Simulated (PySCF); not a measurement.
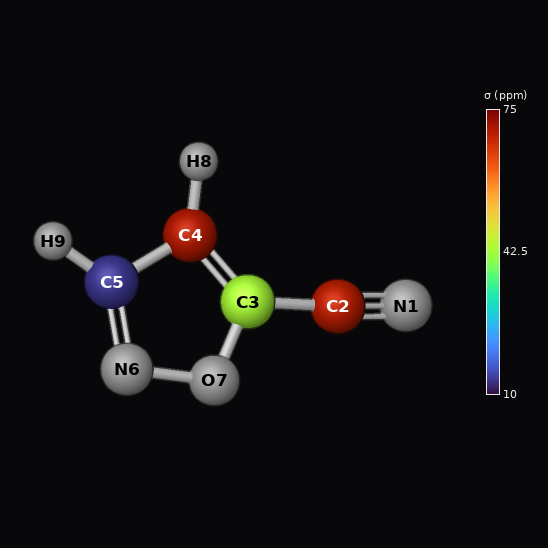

Atoms are coloured by their isotropic NMR shieldings (C only, the others grey). Geometry: a frame of a GFN2-xTB molecular-dynamics simulation, not a minimum. Properties computed with GIAO PBE0/pcSseg-1 NMR shielding, non-relativistic, gas phase (PySCF 2.14.0).

Give the isotropic NMR shieldings of the C atoms atom by atom.

```
atom  σ (ppm)
  C2     69.6
  C3     43.1
  C4     70.3
  C5     13.5
```

The PBE0/pcSseg-1 NMR shielding run behind this (9 atoms in its input) needed 24 s (wall time) on one thread (processor not recorded).
